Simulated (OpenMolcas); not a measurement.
**Single-point calculation, with input and output: CHClInNO (part 1 of 2)**

CHClInNO, SMILES O=C=[N][InH][Cl], computed with NEVPT2/def2-SVP (OpenMolcas 26.06).

A bond length was changed on purpose from its optimised value.

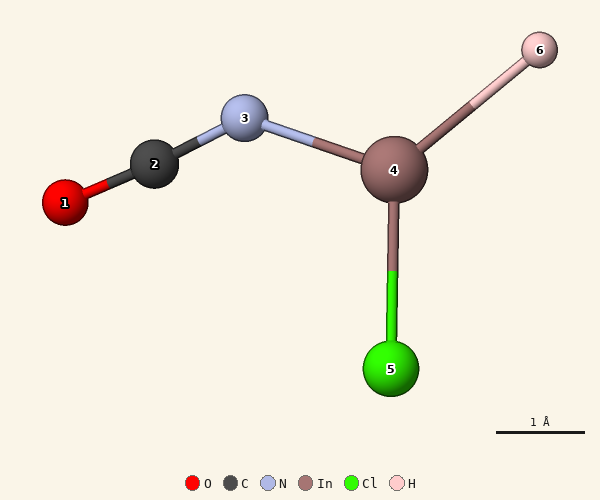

The input geometry (ball-and-stick view, seen at a tilt; atoms are numbered from 1 in the order of the input). Sticks mark near contacts.

## Summary

| quantity | value |
| --- | --- |
| outcome | converged |
| total energy | −816.905866 hartree |
| basis functions | 91 |
| hardware | 1 thread of AMD EPYC (Zen 3), 192 GiB of memory available, shared host |
| wall time | 13 s |
| peak memory | 0.5 GiB |

## The input
```
* CHClInNO NEVPT2

&GATEWAY
  BASLIB = $CurrDir
  COORD = geom.xyz
  BASIS = def2-SVP
  GROUP = NoSym

&SEWARD

&RASSCF
  FILEORB = $CurrDir/step2.RasOrb
  SPIN = 1
  NACTEL = 8 0 0
  INACTIVE = 26
  RAS2 = 7
  ORBLISTING = Nothing

&CASPT2
  PC-NEVPT2
  FROZEN = 12
```

## File geom.xyz
```
6

O      1.941769    -2.614519    -0.208869
C      1.210369    -1.765019     0.112331
N      0.450469    -0.921019     0.515131
In    -0.430431     0.733781    -0.235669
Cl     0.186769     1.087881    -2.438969
H     -1.790100     2.008300     0.921200
```

Launched with:
```bash
export MOLCAS_MEM=1860
pymolcas step6.input > step6.log
```

## Output
```
--- Start Module: gateway ---

                                              &GATEWAY

                       available to each process: 1.9 GB of memory, 1 thread

 Basis Set     1 Label: O.DEF2-SVP
 Basis set is read from library:.
 basistype.tbl is not found

 Basis Set     2 Label: C.DEF2-SVP
 Basis set is read from library:.
 basistype.tbl is not found

 Basis Set     3 Label: N.DEF2-SVP
 Basis set is read from library:.
 basistype.tbl is not found

 Basis Set     4 Label: IN.DEF2-SVP
 Basis set is read from library:.
 basistype.tbl is not found

 Basis Set     5 Label: CL.DEF2-SVP
 Basis set is read from library:.
 basistype.tbl is not found

 Basis Set     6 Label: H.DEF2-SVP
 Basis set is read from library:.
 basistype.tbl is not found

++    Symmetry information:
      ---------------------

                    Character Table for C1

                             E
                    a        1  x, y, xy, Rz, z, xz, Ry, yz, Rx, I
--

++    Basis set information:
      ----------------------

      Basis set label: O.DEF2-SVP.........

      Electronic valence basis set:
      ------------------
      Associated Effective Charge   8.000000 au
      Associated Actual Charge      8.000000 au
      Nuclear Model: Point charge

      Shell  nPrim  nBasis  Cartesian Spherical Contaminant
         s       7       3        X
         p       4       2        X
         d       1       1                 X

      Basis set label: C.DEF2-SVP.........

      Electronic valence basis set:
      ------------------
      Associated Effective Charge   6.000000 au
      Associated Actual Charge      6.000000 au
      Nuclear Model: Point charge

      Shell  nPrim  nBasis  Cartesian Spherical Contaminant
         s       7       3        X
         p       4       2        X
         d       1       1                 X

      Basis set label: N.DEF2-SVP.........

      Electronic valence basis set:
      ------------------
      Associated Effective Charge   7.000000 au
      Associated Actual Charge      7.000000 au
      Nuclear Model: Point charge

      Shell  nPrim  nBasis  Cartesian Spherical Contaminant
         s       7       3        X
         p       4       2        X
         d       1       1                 X

      Basis set label: IN.DEF2-SVP....ECP.....

      Electronic valence basis set:
      ------------------
      Associated Effective Charge  21.000000 au
      Associated Actual Charge     49.000000 au
      Nuclear Model: Point charge

      Shell  nPrim  nBasis  Cartesian Spherical Contaminant
         s      10       4        X
         p       7       4        X
         d       6       2                 X

      Pseudo Potential specification:
      =======================================

      Number of Core Electrons:  28

      Potential  nTerms
           H       2
         s-H       4
         p-H       6
         d-H       6

      Effective Core Potential specification:
      =======================================

      Basis set label: CL.DEF2-SVP.........

      Electronic valence basis set:
      ------------------
      Associated Effective Charge  17.000000 au
      Associated Actual Charge     17.000000 au
      Nuclear Model: Point charge

      Shell  nPrim  nBasis  Cartesian Spherical Contaminant
         s      10       4        X
         p       7       3        X
         d       1       1                 X

      Basis set label: H.DEF2-SVP.........

      Electronic valence basis set:
      ------------------
      Associated Effective Charge   1.000000 au
      Associated Actual Charge      1.000000 au
      Nuclear Model: Point charge

      Shell  nPrim  nBasis  Cartesian Spherical Contaminant
         s       4       2        X
         p       1       1        X
--

++    Molecular structure info:
      -------------------------

                    ************************************************
                    **** Cartesian Coordinates / bohr, angstrom ****
                    ************************************************

     Center  Label                x              y              z                     x              y              z
        1      O1               3.669412      -4.940725      -0.394705              1.941769      -2.614519      -0.208869
        2      C2               2.287266      -3.335403       0.212275              1.210369      -1.765019       0.112331
        3      N3               0.851263      -1.740474       0.973457              0.450469      -0.921019       0.515131
        4      IN4             -0.813397       1.386645      -0.445350             -0.430431       0.733781      -0.235669
        5      CL5              0.352942       2.055797      -4.608983              0.186769       1.087881      -2.438969
        6      H6              -3.382799       3.795137       1.740816             -1.790100       2.008300       0.921200

                    ***************************************
                    *    InterNuclear Distances / bohr    *
                    ***************************************

               1 O1            2 C2            3 N3            4 IN4           5 CL5           6 H6
    1 O1       0.000000
    2 C2       2.203591        0.000000
    3 N3       4.478330        2.277125        0.000000
    4 IN4      7.754595        5.687206        3.816147        0.000000
    5 CL5      8.815352        7.486733        6.769315        4.375381        0.000000
    6 H6      11.428447        9.237460        7.011355        4.145115        7.569743        0.000000

                    *******************************************
                    *    InterNuclear Distances / angstrom    *
                    *******************************************

               1 O1            2 C2            3 N3            4 IN4           5 CL5           6 H6
    1 O1       0.000000
    2 C2       1.166090        0.000000
    3 N3       2.369830        1.205003        0.000000
    4 IN4      4.103555        3.009540        2.019418        0.000000
    5 CL5      4.664883        3.961809        3.582167        2.315352        0.000000
    6 H6       6.047674        4.888253        3.710249        2.193500        4.005736        0.000000

                    **************************************
                    *    Valence Bond Angles / degree    *
                    **************************************
                          Atom centers                 Phi
                      1 O1       2 C2       3 N3       176.26
--

            Nuclear Potential Energy            272.95556070 au

--- Stop Module: gateway /rc=_RC_ALL_IS_WELL_ ---

--- Start Module: seward ---

                                              &SEWARD

                       available to each process: 1.9 GB of memory, 1 thread

               SEWARD will generate:
                  Multipole Moment integrals up to order  2
                  Kinetic Energy integrals
                  Nuclear Attraction integrals (point charge)
                  One-Electron Hamiltonian integrals modified with ECP contributions
                  Velocity integrals
                  Pseudo Potential integrals
                  Orbital angular momentum around (  0.0701   0.4750  -1.0407 )
                  Velocity quadrupole around (  0.0701   0.4750  -1.0407 )
                  Two-Electron Repulsion integrals

                   Integrals are discarded if absolute value <: 1.00E-14
                   Integral cutoff threshold is set to       <: 1.00E-16

            Nuclear Potential Energy            272.95556070 au

      Basis set specifications :
      Symmetry species         a
      Basis functions           91

--- Stop Module: seward /rc=_RC_ALL_IS_WELL_ ---
--- Module seward spent 3 seconds ---

--- Start Module: rasscf ---

                                              &RASSCF

                       available to each process: 1.9 GB of memory, 1 thread

      Header of the ONEINT file:
      --------------------------

      OrdInt status: non-squared

      Cartesian coordinates in angstrom:
      -----------------------------------------------------
      No.  Label        X            Y            Z
      -----------------------------------------------------
       1   O1         1.94176900  -2.61451900  -0.20886900
       2   C2         1.21036900  -1.76501900   0.11233100
       3   N3         0.45046900  -0.92101900   0.51513100
       4   IN4       -0.43043100   0.73378100  -0.23566900
       5   CL5        0.18676900   1.08788100  -2.43896900
       6   H6        -1.79010000   2.00830000   0.92120000
      -----------------------------------------------------
      Nuclear repulsion energy =  272.95556070

++    Wave function specifications:
      -----------------------------

      Number of closed shell electrons          52
      Number of electrons in active shells       8
      Max number of holes in RAS1 space          0
      Max nr of electrons in RAS3 space          0
      Number of inactive orbitals               26
      Number of active orbitals                  7
      Number of secondary orbitals              58
      Spin quantum number                      0.0
      State symmetry                             1
--

++    Orbital specifications:
      -----------------------

      Symmetry species                           1
                                                 a
      Frozen orbitals                            0
      Inactive orbitals                         26
      Active orbitals                            7
      RAS1 orbitals                              0
      RAS2 orbitals                              7
      RAS3 orbitals                              0
      Secondary orbitals                        58
      Deleted orbitals                           0
      Number of basis functions                 91
--

++    CI expansion specifications:
      ----------------------------

      Number of CSFs                           490
      Number of spin combinations              630
      Number of determinants                  1225
      Number of root(s) required                 1
      Root chosen for geometry opt.              1
      CI root used                               1

      highest root included in the CI            1
      max. size of the explicit Hamiltonian    200
--

++    Optimization specifications:
      ----------------------------

      RASSCF algorithm: Conventional
      Maximum number of macro iterations       200
      Maximum number of SX iterations          100
      Threshold for RASSCF energy            1.000E-08
      Threshold for max MO rotation          1.000E-01
      Threshold for max BLB element          1.000E-04
      Level shift parameter                  5.000E-01
      Make Quasi-Newton update
--

      The MO-coefficients are taken from the file:
      step2.RasOrb
      Title: RASSCF average (pseudo-natural) orbitals

      Total molecular charge    0.00

      ************************************************************************************************************************
      *                                            Wave function control section                                             *
      ************************************************************************************************************************

                                         RASSCF iterations: Energy and convergence statistics
                                         ----------------------------------------------------

          iter iter root      energy       change     param      element    value   shift minimum  type update hh:mm:ss
 Nr of preliminary CI iterations:   3
        1   1    4    1  -816.29012472    0.00E+00  -7.33E-05   30  49 1 -8.35E-06   0.02   0.00    SX    NO    0:00:01
        2   1    3    1  -816.29012472   -8.80E-10  -3.64E-05   27  51 1 -1.35E-06   0.02   0.00    SX    NO    0:00:00
        3   1    3    1  -816.29012472   -8.46E-11  -1.90E-05   27  51 1 -5.37E-07   0.02   0.00    SX    NO    0:00:00
        4   4    4    1  -816.29012487   -1.45E-07* -3.28E-05   28  66 1  5.27E-06   0.02   0.00    SX    NO    0:00:00
        5   1    4    1  -816.29012487   -5.19E-10  -1.97E-05   24  55 1 -1.25E-06   0.02   1.34    QN   YES    0:00:00
      Convergence after  5 iterations
        6   1    4    1  -816.29012487   -6.63E-11  -1.97E-05   29  54 1 -6.27E-07   0.02   1.34    QN   YES    0:00:00
```
